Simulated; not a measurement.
# AsS2: from a guess to a relaxed structure, part 2 of 3

The task: take a trial cell of AsS2 to zero force and stress.

DFT PBE, scalar-relativistic, plane waves, PAW.

### Step 3. A loose first relaxation

Contents of input.yaml:

```yaml
crystal:
  lattice:
    - [3.64941845, 0.0, 0.0]
    - [-1.82470923, 3.16048909, 0.0]
    - [0.0, 0.0, 5.91358437]
  atoms:
    - { symbol: As, position: [0.0, 0.0, 0.0] }
    - { symbol: S, position: [0.33333333, 0.66666667, 0.25] }
    - { symbol: S, position: [0.66666667, 0.33333333, 0.75] }
basis:
  ecutwfc: 420
kpoints:
  mp_grid: { grid: [6, 6, 4] }
hamiltonian:
  xc: pbe
scf:
  occupations: { method: gaussian, width: 0.1 }
  lower_state_search: "off"
output:
  forces: true
  stress: true
  eigenvalues: true
relax:
  adjacent_minimum: "off"
  f_tol: 0.04
  max_steps: 70
  cell: { stress_tol: 0.4 }
```

The run is started by

```console
> dft run input.yaml --threads 1 --pin off --max-ram 2048MiB --backend cpu --events-out ev --progress --plain --runs-dir out
```

Standard output:

```text
Warning: RAYON_NUM_THREADS=1 ignored (pool sized by the plan → 1); use --threads N
Engine: dft, x86_64-unknown-linux-gnu
Pseudopotentials: kind: paw
Pseudopotential: As, paw, valence charge 15, recommended cutoff 420 eV (normal), As.paw
Pseudopotential: S, paw, valence charge 6, recommended cutoff 420 eV (normal), S.paw
Functional definition: PBE
  parameter kappa = 0.804
  parameter beta = 0.06672455060314922
  exchange = pbe_x(kappa = kappa, mu = beta*pi^2/3)
  correlation = pbe_c(beta = beta)
Crystal: 3 atoms, lattice volume = 68.207 Å³
Basis set: ecut = 420 eV, 1315 PW (Γ), exchange–correlation on 50×50×80 points (8 copies of the dense FFT grid, shifted against one another)
Bands: 18, of which v1, the nominal top of the filled ones, is band 14 counted from 1 (13 counted from 0)
Symmetry: 12 space group operations
Space group: P-3m1 (ITA 164), of the structure as read, at distance tolerance 4.1e-5 Å
k-points: 24 of 144
Non-local potential: As, projectors of the file, l = 0: 2, l = 1: 2, l = 2: 3, l = 3: 1
Non-local potential: S, projectors of the file, l = 0: 2, l = 1: 2, l = 2: 2
PAW form: soft (Blöchl's): semilocal exchange-correlation on the pseudo side does not see the compensation charge
PAW one-centre angular grid: As, 590 points (default); XC on 64 Gauss nodes
PAW one-centre angular grid: S, 110 points (default); XC on 64 Gauss nodes
Initial density: superposition of atomic densities (neutral atoms: chi_scale 0, normalization atom), corrected by the library's trained network
Initial wavefunctions: pseudopotential atomic-orbital guess
Functional: x = pbe(κ = 0.804, μ = 0.2195149727645171), c = pbe(β = 0.06672455060314922)
SCF iter   1: F=—  HF=-6659.928512 eV  |F-HF|=—  |Δ(HF+E_count)|=         —  Δρ=2.14e-3  dr2=1.89e-3  ethr=1.77e-3  ⟨swp⟩=5.3  Hψ=2135  notcnv=0
preconditioner: auto → LDOS  [metal: Δε(μ)=0.051 eV  Ē_g=9.533 eV  σ=0.100 eV  W_gap=0.27  n_scr=22 (ndim 8)  ℏωp=18.5 eV  f_vac=0.023  D(μ)=2.49/eV (n_scr^D=22)  β→1.0]
SCF iter   2: F=—  HF=-6659.928516 eV  |F-HF|=—  |Δ(HF+E_count)|=   3.93e-6  Δρ=5.20e-4  dr2=1.67e-4  ethr=7.01e-6  ⟨swp⟩=2.1  Hψ=848  notcnv=0
SCF iter   3: F=—  HF=-6659.928489 eV  |F-HF|=—  |Δ(HF+E_count)|=   2.63e-5  Δρ=2.30e-4  dr2=7.99e-5  ethr=6.20e-7  ⟨swp⟩=2.0  Hψ=758  notcnv=0
SCF iter   4: F=—  HF=-6659.928545 eV  |F-HF|=—  |Δ(HF+E_count)|=   5.51e-5  Δρ=8.32e-5  dr2=5.73e-6  ethr=2.96e-7  ⟨swp⟩=2.5  Hψ=651  notcnv=0
SCF iter   5: F=—  HF=-6659.928544 eV  |F-HF|=—  |Δ(HF+E_count)|=   1.06e-6  Δρ=1.81e-5  dr2=4.23e-7  ethr=2.12e-8  ⟨swp⟩=2.3  Hψ=757  notcnv=0
SCF iter   6: F=-6659.928543 eV  HF=-6659.928543 eV  |F-HF|=1.74e-8  |Δ(HF+E_count)|=   7.29e-8  Δρ=3.22e-6  dr2=1.01e-8  ethr=3.70e-10  ⟨swp⟩=5.0  Hψ=1607  notcnv=0
SCF 1 converged in 6 iterations: F = -6659.928543 eV  dr2 = 1.01e-8
relax step   1: F+E_penalty+E_count = -6659.92854341 eV  Δ(F+E_penalty+E_count) = +0.000e0 eV  max|allowed force component| = 5.763e-1 eV/Å  Δτ_max = 0.0000 Å  P = -5.630 GPa  Ω = 68.207 Å³  (6 SCF iters, dr2 threshold 1.00e-7 eV, accepted)
Crystal: 3 atoms, lattice volume = 63.062 Å³
Basis set: ecut = 420 eV, 1263 PW (Γ), exchange–correlation on 50×50×80 points (8 copies of the dense FFT grid, shifted against one another)
Initial density: handed on by an earlier stage of this run
Initial wavefunctions: those handed on with the density
iter 1 solved again at ethr=7.40e-5 eV; its pass at ethr=3.10e-3 eV (dr2=2.00e-2 eV) is discarded
SCF iter   1: F=—  HF=-6660.103534 eV  |F-HF|=—  |Δ(HF+E_count)|=         —  Δρ=4.01e-3  dr2=2.03e-2  ethr=7.40e-5  ⟨swp⟩=2.5  Hψ=2910  notcnv=0
preconditioner: auto → LDOS  [metal: Δε(μ)=0.067 eV  Ē_g=10.059 eV  σ=0.100 eV  W_gap=0.34  n_scr=22 (ndim 8)  ℏωp=19.3 eV  f_vac=0.025  D(μ)=2.72/eV (n_scr^D=22)  β→1.0]
SCF iter   2: F=—  HF=-6660.099937 eV  |F-HF|=—  |Δ(HF+E_count)|=   3.60e-3  Δρ=2.02e-3  dr2=2.45e-3  ethr=7.40e-5  ⟨swp⟩=2.0  Hψ=567  notcnv=0
SCF iter   3: F=—  HF=-6660.099768 eV  |F-HF|=—  |Δ(HF+E_count)|=   1.69e-4  Δρ=7.92e-4  dr2=1.19e-3  ethr=9.07e-6  ⟨swp⟩=2.1  Hψ=642  notcnv=0
SCF iter   4: F=—  HF=-6660.099551 eV  |F-HF|=—  |Δ(HF+E_count)|=   2.18e-4  Δρ=2.92e-4  dr2=1.83e-4  ethr=4.40e-6  ⟨swp⟩=2.1  Hψ=501  notcnv=0
SCF iter   5: F=—  HF=-6660.099530 eV  |F-HF|=—  |Δ(HF+E_count)|=   2.08e-5  Δρ=6.56e-5  dr2=7.60e-6  ethr=6.78e-7  ⟨swp⟩=2.0  Hψ=531  notcnv=0
SCF iter   6: F=—  HF=-6660.099528 eV  |F-HF|=—  |Δ(HF+E_count)|=   1.59e-6  Δρ=1.32e-5  dr2=2.96e-7  ethr=1.11e-9  ⟨swp⟩=4.2  Hψ=2346  notcnv=0
SCF iter   7: F=-6660.099528 eV  HF=-6660.099528 eV  |F-HF|=2.29e-10  |Δ(HF+E_count)|=   2.04e-7  Δρ=4.47e-6  dr2=1.16e-8  ethr=1.10e-9  ⟨swp⟩=4.9  Hψ=1801  notcnv=0
SCF 2 converged in 7 iterations: F = -6660.099528 eV  dr2 = 1.16e-8
relax step   2: F+E_penalty+E_count = -6660.09952816 eV  Δ(F+E_penalty+E_count) = -1.710e-1 eV  max|allowed force component| = 1.358e-1 eV/Å  Δτ_max = 0.0356 Å  P = +0.122 GPa  Ω = 63.062 Å³  energy of the carried Pulay correction = +3.374e-4 eV  (7 SCF iters, dr2 threshold 3.00e-7 eV, accepted)
Crystal: 3 atoms, lattice volume = 65.087 Å³
Basis set: ecut = 420 eV, 1287 PW (Γ), exchange–correlation on 50×50×80 points (8 copies of the dense FFT grid, shifted against one another)
iter 1 solved again at ethr=1.15e-5 eV; its pass at ethr=3.10e-3 eV (dr2=3.10e-3 eV) is discarded
SCF iter   1: F=—  HF=-6660.109049 eV  |F-HF|=—  |Δ(HF+E_count)|=         —  Δρ=2.69e-3  dr2=3.08e-3  ethr=1.15e-5  ⟨swp⟩=2.0  Hψ=2931  notcnv=0
preconditioner: auto → LDOS  [metal: Δε(μ)=0.033 eV  Ē_g=10.123 eV  σ=0.100 eV  W_gap=0.18  n_scr=22 (ndim 8)  ℏωp=19.0 eV  f_vac=0.058  D(μ)=3.13/eV (n_scr^D=34)  β→1.0]
SCF iter   2: F=—  HF=-6660.108390 eV  |F-HF|=—  |Δ(HF+E_count)|=   6.59e-4  Δρ=7.84e-4  dr2=4.49e-4  ethr=1.14e-5  ⟨swp⟩=2.0  Hψ=637  notcnv=0
SCF iter   3: F=—  HF=-6660.108335 eV  |F-HF|=—  |Δ(HF+E_count)|=   5.46e-5  Δρ=2.27e-4  dr2=5.25e-5  ethr=1.66e-6  ⟨swp⟩=2.5  Hψ=671  notcnv=0
SCF iter   4: F=—  HF=-6660.108351 eV  |F-HF|=—  |Δ(HF+E_count)|=   1.64e-5  Δρ=1.14e-4  dr2=1.05e-5  ethr=1.94e-7  ⟨swp⟩=2.0  Hψ=758  notcnv=0
SCF iter   5: F=—  HF=-6660.108349 eV  |F-HF|=—  |Δ(HF+E_count)|=   1.98e-6  Δρ=4.62e-5  dr2=2.49e-6  ethr=3.88e-8  ⟨swp⟩=3.0  Hψ=757  notcnv=0
SCF iter   6: F=-6660.108349 eV  HF=-6660.108349 eV  |F-HF|=1.13e-7  |Δ(HF+E_count)|=   2.97e-7  Δρ=1.46e-5  dr2=1.50e-7  ethr=1.11e-9  ⟨swp⟩=3.0  Hψ=1839  notcnv=0
SCF 3 converged in 6 iterations: F = -6660.108349 eV  dr2 = 1.50e-7
relax step   3: F+E_penalty+E_count = -6660.10834895 eV  Δ(F+E_penalty+E_count) = -8.821e-3 eV  max|allowed force component| = 1.698e-1 eV/Å  Δτ_max = 0.0678 Å  P = +0.863 GPa  Ω = 65.087 Å³  energy of the carried Pulay correction = +2.015e-4 eV  (6 SCF iters, dr2 threshold 3.00e-7 eV, accepted)
Crystal: 3 atoms, lattice volume = 66.137 Å³
iter 1 solved again at ethr=1.37e-6 eV; its pass at ethr=3.10e-3 eV (dr2=3.69e-4 eV) is discarded
SCF iter   1: F=—  HF=-6660.114687 eV  |F-HF|=—  |Δ(HF+E_count)|=         —  Δρ=8.83e-4  dr2=3.59e-4  ethr=1.37e-6  ⟨swp⟩=2.2  Hψ=2948  notcnv=0
preconditioner: auto → LDOS  [metal: Δε(μ)=0.056 eV  Ē_g=10.078 eV  σ=0.100 eV  W_gap=0.31  n_scr=22 (ndim 8)  ℏωp=18.8 eV  f_vac=0.073  D(μ)=3.31/eV (n_scr^D=36)  β→1.0]
SCF iter   2: F=—  HF=-6660.114657 eV  |F-HF|=—  |Δ(HF+E_count)|=   2.97e-5  Δρ=2.19e-4  dr2=2.62e-5  ethr=1.33e-6  ⟨swp⟩=2.6  Hψ=775  notcnv=0
SCF iter   3: F=—  HF=-6660.114664 eV  |F-HF|=—  |Δ(HF+E_count)|=   6.85e-6  Δρ=7.06e-5  dr2=4.10e-6  ethr=9.69e-8  ⟨swp⟩=2.0  Hψ=758  notcnv=0
SCF iter   4: F=—  HF=-6660.114663 eV  |F-HF|=—  |Δ(HF+E_count)|=   6.16e-7  Δρ=3.48e-5  dr2=1.08e-6  ethr=1.52e-8  ⟨swp⟩=2.0  Hψ=759  notcnv=0
SCF iter   5: F=-6660.114663 eV  HF=-6660.114663 eV  |F-HF|=1.05e-7  |Δ(HF+E_count)|=   1.02e-7  Δρ=1.64e-5  dr2=2.21e-7  ethr=1.11e-9  ⟨swp⟩=6.0  Hψ=2035  notcnv=0
SCF 4 converged in 5 iterations: F = -6660.114663 eV  dr2 = 2.21e-7
relax step   4: F+E_penalty+E_count = -6660.11466323 eV  Δ(F+E_penalty+E_count) = -6.314e-3 eV  max|allowed force component| = 5.165e-2 eV/Å  Δτ_max = 0.0121 Å  P = +0.354 GPa  Ω = 66.137 Å³  energy of the carried Pulay correction = +1.326e-4 eV  (5 SCF iters, dr2 threshold 3.00e-7 eV, accepted)
Crystal: 3 atoms, lattice volume = 67.675 Å³
Basis set: ecut = 420 eV, 1323 PW (Γ), exchange–correlation on 50×50×80 points (8 copies of the dense FFT grid, shifted against one another)
iter 1 solved again at ethr=1.77e-6 eV; its pass at ethr=3.10e-3 eV (dr2=4.79e-4 eV) is discarded
SCF iter   1: F=—  HF=-6660.117322 eV  |F-HF|=—  |Δ(HF+E_count)|=         —  Δρ=1.20e-3  dr2=4.98e-4  ethr=1.77e-6  ⟨swp⟩=2.9  Hψ=3223  notcnv=0
preconditioner: auto → LDOS  [metal: Δε(μ)=0.050 eV  Ē_g=10.053 eV  σ=0.100 eV  W_gap=0.27  n_scr=22 (ndim 8)  ℏωp=18.6 eV  f_vac=0.104  D(μ)=3.52/eV (n_scr^D=36)  β→1.0]
SCF iter   2: F=—  HF=-6660.117368 eV  |F-HF|=—  |Δ(HF+E_count)|=   4.61e-5  Δρ=2.59e-4  dr2=7.16e-5  ethr=1.77e-6  ⟨swp⟩=2.2  Hψ=678  notcnv=0
SCF iter   3: F=—  HF=-6660.117448 eV  |F-HF|=—  |Δ(HF+E_count)|=   8.04e-5  Δρ=1.28e-4  dr2=1.33e-5  ethr=2.65e-7  ⟨swp⟩=2.0  Hψ=759  notcnv=0
SCF iter   4: F=—  HF=-6660.117446 eV  |F-HF|=—  |Δ(HF+E_count)|=   2.05e-6  Δρ=5.84e-5  dr2=4.00e-6  ethr=4.93e-8  ⟨swp⟩=2.0  Hψ=759  notcnv=0
SCF iter   5: F=—  HF=-6660.117446 eV  |F-HF|=—  |Δ(HF+E_count)|=   3.78e-7  Δρ=2.62e-5  dr2=9.26e-7  ethr=1.48e-8  ⟨swp⟩=2.0  Hψ=732  notcnv=0
SCF iter   6: F=-6660.117445 eV  HF=-6660.117446 eV  |F-HF|=8.47e-8  |Δ(HF+E_count)|=   1.93e-7  Δρ=7.24e-6  dr2=8.21e-8  ethr=1.11e-9  ⟨swp⟩=5.9  Hψ=1857  notcnv=0
SCF 5 converged in 6 iterations: F = -6660.117445 eV  dr2 = 8.21e-8
relax step   5: F+E_penalty+E_count = -6660.11744543 eV  Δ(F+E_penalty+E_count) = -2.782e-3 eV  max|allowed force component| = 3.219e-4 eV/Å  Δτ_max = 0.0271 Å  P = +0.101 GPa  Ω = 67.675 Å³  energy of the carried Pulay correction = +3.370e-5 eV  (6 SCF iters, dr2 threshold 3.00e-7 eV, accepted)
Crystal: 3 atoms, lattice volume = 68.635 Å³
Basis set: ecut = 420 eV, 1335 PW (Γ), exchange–correlation on 50×50×80 points (8 copies of the dense FFT grid, shifted against one another)
iter 1 solved again at ethr=7.56e-7 eV; its pass at ethr=3.10e-3 eV (dr2=2.04e-4 eV) is discarded
SCF iter   1: F=—  HF=-6660.117727 eV  |F-HF|=—  |Δ(HF+E_count)|=         —  Δρ=7.32e-4  dr2=2.00e-4  ethr=7.56e-7  ⟨swp⟩=3.0  Hψ=3094  notcnv=0
preconditioner: auto → LDOS  [metal: Δε(μ)=0.017 eV  Ē_g=10.048 eV  σ=0.100 eV  W_gap=0.10  n_scr=22 (ndim 8)  ℏωp=18.5 eV  f_vac=0.119  D(μ)=3.61/eV (n_scr^D=36)  β→1.0]
SCF iter   2: F=—  HF=-6660.117721 eV  |F-HF|=—  |Δ(HF+E_count)|=   5.60e-6  Δρ=1.81e-4  dr2=3.51e-5  ethr=7.39e-7  ⟨swp⟩=2.4  Hψ=634  notcnv=0
SCF iter   3: F=—  HF=-6660.117910 eV  |F-HF|=—  |Δ(HF+E_count)|=   1.89e-4  Δρ=8.10e-5  dr2=6.15e-6  ethr=1.30e-7  ⟨swp⟩=2.1  Hψ=767  notcnv=0
SCF iter   4: F=—  HF=-6660.117910 eV  |F-HF|=—  |Δ(HF+E_count)|=   5.06e-7  Δρ=3.91e-5  dr2=1.40e-6  ethr=2.28e-8  ⟨swp⟩=2.0  Hψ=749  notcnv=0
SCF iter   5: F=—  HF=-6660.117910 eV  |F-HF|=—  |Δ(HF+E_count)|=   3.98e-7  Δρ=1.93e-5  dr2=3.79e-7  ethr=5.20e-9  ⟨swp⟩=2.0  Hψ=557  notcnv=0
SCF iter   6: F=—  HF=-6660.117910 eV  |F-HF|=—  |Δ(HF+E_count)|=   3.66e-8  Δρ=5.68e-6  dr2=4.72e-8  ethr=1.40e-9  ⟨swp⟩=2.0  Hψ=599  notcnv=0
SCF iter   7: F=—  HF=-6660.117910 eV  |F-HF|=—  |Δ(HF+E_count)|=   1.40e-8  Δρ=1.80e-6  dr2=5.14e-9  ethr=1.75e-10  ⟨swp⟩=2.1  Hψ=727  notcnv=0
SCF iter   8: F=-6660.117910 eV  HF=-6660.117910 eV  |F-HF|=1.75e-10  |Δ(HF+E_count)|=   1.20e-9  Δρ=5.33e-7  dr2=2.51e-10  ethr=7.11e-12  ⟨swp⟩=5.0  Hψ=1558  notcnv=0
SCF 6 converged in 8 iterations: F = -6660.117910 eV  dr2 = 2.51e-10
relax step   6: F+E_penalty+E_count = -6660.11790991 eV  Δ(F+E_penalty+E_count) = -4.645e-4 eV  max|allowed force component| = 4.445e-4 eV/Å  Δτ_max = 0.0180 Å  P = +0.027 GPa  Ω = 68.635 Å³  energy of the carried Pulay correction = -2.694e-5 eV  (8 SCF iters, accepted)
Basis set: ecut = 420 eV, 1335 PW (Γ), exchange–correlation on 48×48×90 points (8 copies of the dense FFT grid, shifted against one another)
Initial wavefunctions: pseudopotential atomic-orbital guess (no wavefunctions were taken with the density)
iter 1 solved again at ethr=1.76e-7 eV; its pass at ethr=3.10e-3 eV (dr2=4.74e-5 eV) is discarded
SCF iter   1: F=—  HF=-6660.118664 eV  |F-HF|=—  |Δ(HF+E_count)|=         —  Δρ=9.56e-5  dr2=5.97e-7  ethr=1.76e-7  ⟨swp⟩=3.2  Hψ=3449  notcnv=0
preconditioner: auto → LDOS  [metal: Δε(μ)=0.018 eV  Ē_g=10.048 eV  σ=0.100 eV  W_gap=0.10  n_scr=22 (ndim 8)  ℏωp=18.5 eV  f_vac=0.119  D(μ)=3.61/eV (n_scr^D=36)  β→1.0]
SCF iter   2: F=—  HF=-6660.118729 eV  |F-HF|=—  |Δ(HF+E_count)|=   6.46e-5  Δρ=6.97e-6  dr2=2.34e-8  ethr=2.21e-9  ⟨swp⟩=2.0  Hψ=759  notcnv=0
SCF iter   3: F=—  HF=-6660.118729 eV  |F-HF|=—  |Δ(HF+E_count)|=   6.06e-8  Δρ=3.72e-6  dr2=8.91e-9  ethr=7.11e-12  ⟨swp⟩=7.0  Hψ=2145  notcnv=0
SCF iter   4: F=—  HF=-6660.118729 eV  |F-HF|=—  |Δ(HF+E_count)|=   3.37e-9  Δρ=1.26e-6  dr2=1.44e-9  ethr=7.11e-12  ⟨swp⟩=3.0  Hψ=1691  notcnv=0
SCF iter   5: F=-6660.118729 eV  HF=-6660.118729 eV  |F-HF|=2.63e-10  |Δ(HF+E_count)|=  2.49e-10  Δρ=3.69e-7  dr2=1.65e-10  ethr=5.32e-12  ⟨swp⟩=4.0  Hψ=1426  notcnv=0
SCF 7 converged in 5 iterations: F = -6660.118729 eV  dr2 = 1.65e-10
relax step   7: F+E_penalty+E_count = -6660.11872863 eV  Δ(F+E_penalty+E_count) = -8.187e-4 eV  max|allowed force component| = 2.242e-4 eV/Å  Δτ_max = 0.0000 Å  P = +0.054 GPa  Ω = 68.635 Å³  stress off target by 1.15e-1 GPa  SCF on the basis re-selected at this cell (its energy is not comparable with the rows above)  (5 SCF iters)
basis re-selected at this cell: Δ(F+E_penalty+E_count) = -8.187e-4 eV, ΔP = +0.026 GPa vs the last step (what re-selecting the basis moved, of the pressure what is left beyond the Pulay correction that the steps carried, after the strain that the cell walked since its last selection, with what the two solves' SCF thresholds leave and, on support functions, any second-order correction that the steps lacked; it is no measure of the basis error at this ecutwfc). The dense FFT grid was sized anew with the basis: this SCF ran on 24×24×45 points, the steps before it on 25×25×40, so part of this shift can come from that change (see relax.cell in the input reference). This SCF's stress stands 1.15e-1 GPa from its target on what of the cell is left free (relax.cell.stress_tol is 4.00e-1 GPa) and its largest allowed force component is 2.24e-4 eV/Å (relax.f_tol is 4.00e-2 eV/Å): within both
SCF converged after 5 iterations
Free energy (F): -6660.118729 eV
Harris-Foulkes:  -6660.118729 eV  (|F-HF|=2.63e-10)
Internal energy: -6660.100657 eV  (E = F + TS)
E sigma→0 (E₀):  -6660.109693 eV
Entropy (-TS):   -0.018072 eV (-6.024 meV/atom)
Fermi energy:    5.819853 eV
--- Per-component energies (eV) ---
  E_band       = -311.541878
  E_kinetic    = 312.931461
  E_local      = -3090.374594  (includes V_loc(G=0)·N_el)
  E_nonlocal   = -611.559931
  E_hartree    = 1554.239156
  E_xc         = -271.848738
  E_vxc        = -252.007183  (∫ρ·V_xc dr)
  E_paw        = -3036.313134  (= ΣΔE_a)
  E_vpaw       = 220.990751  (= ΣTr[D̂ρ^β])
  E_aug_tail   = 0.000012  (compensation charges beyond the density's cutoff)
  E_ewald      = -1517.174889
  E_smearing   = -0.018072  (= −TS)
  E_closure    = 0.000000  (closes the sum)
  Σ components = -6660.118729   (vs F -6660.118729, Δ=0.00e0)
--- Forces (eV/Å), atoms counted from 1 ---
  atom   1  As     0.00000000    -0.00000000     0.00000000
  atom   2  S      0.00000000    -0.00000000     0.00022419
  atom   3  S     -0.00000000     0.00000000    -0.00022419
  max |Σ_I F_I| component: 2.78e-17 eV/Å
--- Stress (GPa, compression-positive) ---
        0.022885       0.000000      -0.000000
        0.000000       0.022885       0.000000
       -0.000000       0.000000       0.115489
  P = ⅓ Tr σ = 0.0538 GPa (0.538 kbar)
--- Band table (eV; the first three rows and the last of 24) ---
  k-point 0: bands = ["-30.6546", "-30.6492", "-30.6492", "-30.6467", "-30.6467", "-9.9894", "-7.1683", "-2.1774", "4.0391", "4.0569", "4.0569", "4.8511", "4.8511", "5.3872", "8.0464", "8.5488", "8.5488", "12.3178"]
  k-point 1: bands = ["-30.6546", "-30.6492", "-30.6492", "-30.6467", "-30.6467", "-9.9770", "-7.2191", "-2.0216", "3.4880", "4.0529", "4.0529", "4.8636", "4.8636", "5.8152", "7.9894", "8.5188", "8.5188", "12.7797"]
  k-point 2: bands = ["-30.6546", "-30.6492", "-30.6492", "-30.6467", "-30.6467", "-9.9643", "-7.2690", "-1.8557", "3.0686", "4.0490", "4.0490", "4.8761", "4.8761", "6.1044", "7.9299", "8.4892", "8.4892", "13.6702"]
  k-point 23: bands = ["-30.6518", "-30.6518", "-30.6504", "-30.6431", "-30.6431", "-6.4450", "-6.4450", "-5.4359", "0.4877", "0.4877", "0.6940", "4.1747", "4.1747", "6.0521", "9.4774", "9.4774", "10.3587", "14.4028"]
--- Relaxed structure (6 steps of the walk, 6 accepted, 1 SCFs on fresh bases) ---
  F+E_penalty+E_count = -6660.11872863 eV   max|allowed force component| = 2.242e-4 eV/Å   (the final SCF, on the basis selected at the relaxed cell)
  cell:  # Å, volume = 68.6353 Å³
    - [3.4776540362569466, 2.750882753742984e-9, -8.24782836274338e-18]
    - [-1.7388270205108076, 3.0117367395965635, 2.886739926395174e-17]
    - [-1.3364931884107027e-17, 4.62974819779348e-17, 6.553056381424326]
  atoms:
    - { symbol: As, position: [1.84956665418421e-34, -1.269535819881956e-35, -1.9556367931178623e-19] }
    - { symbol: S, position: [0.3333333333333333, 0.6666666666666666, 0.22284302817803756] }
    - { symbol: S, position: [0.6666666666666666, 0.3333333333333333, 0.7771569718219626] }
```

Run time: 7.1 s. Hardware: 1 thread of AMD EPYC 9R14 (Zen 4), shared host; peak memory 0.41 GiB.

The steps of the relaxation:

```
step  energy from step 1 (eV/cell)  largest force component (eV/Å)  pressure (GPa)  volume (Å³)
   1                        0.0000                          0.5763           -5.63        68.21
   2                       -0.1710                          0.1358            0.12        63.06
   3                       -0.1798                          0.1698            0.86        65.09
   4                       -0.1861                          0.0516            0.35        66.14
   5                       -0.1889                          0.0003            0.10        67.67
   6                       -0.1894                          0.0004            0.03        68.64
   7                       -0.1902                          0.0002            0.05        68.64
```

Step 1 is the start. Step 7 repeats the geometry before it on a plane-wave basis chosen anew for that cell, so its energy need not be comparable with the rows above.

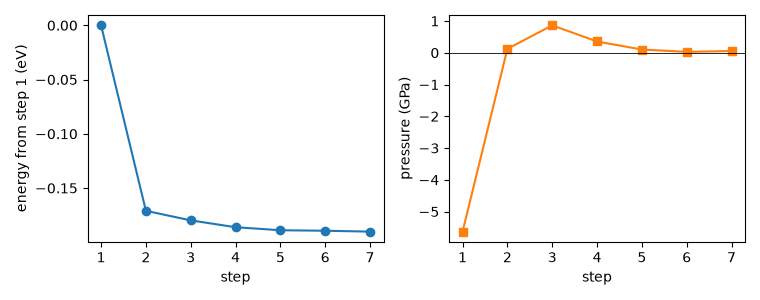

Energy and pressure along the relaxation.

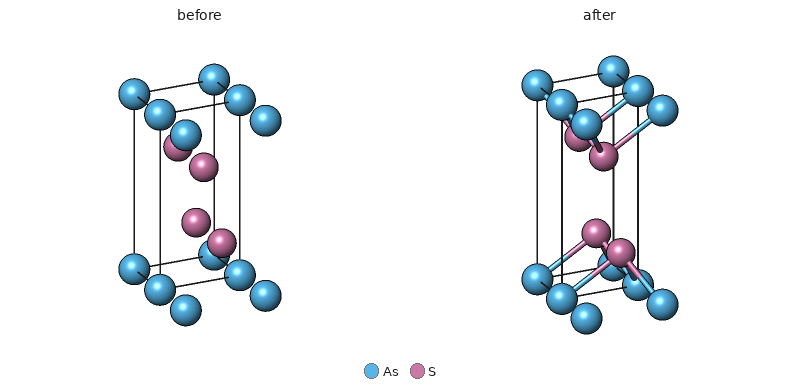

Before and after, at one scale.

|  | before | after | change |
| --- | --- | --- | --- |
| a (Å) | 3.649 | 3.478 | -4.7 % |
| b (Å) | 3.649 | 3.478 | -4.7 % |
| c (Å) | 5.914 | 6.553 | +10.8 % |
| volume (Å³/atom) | 22.74 | 22.88 | +0.6 % |
| shortest distance (Å) | 2.574 | 2.483 | -3.5 % |
| space group (0.01 Å) | P-3m1 | P-3m1 | same |

Forces and stress were held to the start's 12 operations: a distortion of lower symmetry was not tested.

[end of part 2 of 3]
